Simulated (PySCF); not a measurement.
Excited-state calculation of C4H5P

- system: C4H5P, SMILES C=CP1C=C1
- method: TDA PBE0/def2-TZVP, vertical, gas phase, core orbitals frozen in the response (PySCF 2.14.0)

The run did not end well. The geometry comes from this level: GFN2-xTB.

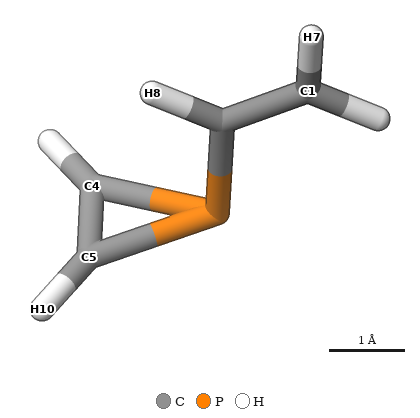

**Figure 1.** The structure as given in the input (stick view, seen at a tilt; atoms are numbered from 1 in the order of the input). Bond lengths as drawn: C–C 1.31 to 1.32 Å, C–H 1.07 to 1.09 Å and C–P 1.83 to 1.84 Å.

**Input file**
```
{"job": {"kind": "uv", "xc": "PBE0", "basis": "def2-TZVP", "nstates": 25, "ntriplets": 0, "tda": true, "scf": {"max_cycle": 2}}, "charge": 0, "multiplicity": 1}
C     -2.142377     0.072563    -0.047429
C     -0.832941     0.120299    -0.242945
P      0.364486    -0.436113     1.024153
C      1.862350     0.466733     0.442886
C      1.828096    -0.739632    -0.054623
H     -2.556309    -0.300058     0.875673
H     -2.851068     0.399216    -0.792135
H     -0.417981     0.495694    -1.173174
H      2.417567     1.376366     0.498103
H      2.337059    -1.450414    -0.666746
```

The first line tells a small driver script what to run in PySCF; the rest is the geometry in Å.

Hardware: 1 CPU thread, shared host.

Run as:
```bash
OMP_NUM_THREADS=1 python <driver script> task.json out
```

**The program's output**
```
final grid: 83624 points
cycle   1  E = -496.3939089407  dE =  6.376e-01  |g| = 3.604e-01  |ddm| = 2.537e+00
cycle   2  E = -496.3936213235  dE =  2.876e-04  |g| = 3.543e-01  |ddm| = 6.228e-01
SCF not converged, last energy = -496.3936213235
```

**What the run reported**

| quantity | value |
| --- | --- |
| outcome | not converged |
| total energy | −496.393621 hartree |
| HOMO | −5.83 eV |
| LUMO | 0.11 eV |
| dipole moment | 1.85 D |
| wall time | 2.9 s |
| peak memory | 0.66 GiB |

**What went wrong**

Some settings of this run were drawn to be unusual or wrong. The run did not converge. At least one of its steps failed, so the values that rest on that step are not results.

Hardware: one thread of Intel Xeon Platinum 8488C. The machine was shared with other jobs.
